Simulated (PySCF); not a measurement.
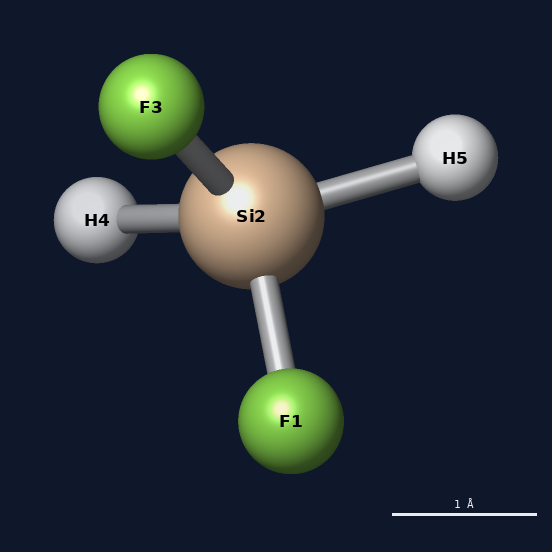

Orthographic view with a scale bar. Geometry: a frame of a GFN2-xTB molecular-dynamics simulation, not a minimum.

Reconstruct the coordinates (Å) as seen: x to the right, y up, z towards the viewer, origin at the mean of the atomic positions.

```xyz
5
F2H2Si
F    0.29  -1.37   0.46
Si   0.02   0.06  -0.14
F   -0.68   0.82   1.13
H   -1.06   0.03  -1.17
H    1.43   0.46  -0.28
```

Run time: the PBE0/pcSseg-1 NMR shielding run behind this (5 atoms in its input) took 1.8 s (wall time) on one thread of AMD EPYC 7R43, with a peak memory of 0.37 GiB. The host was shared with other jobs.
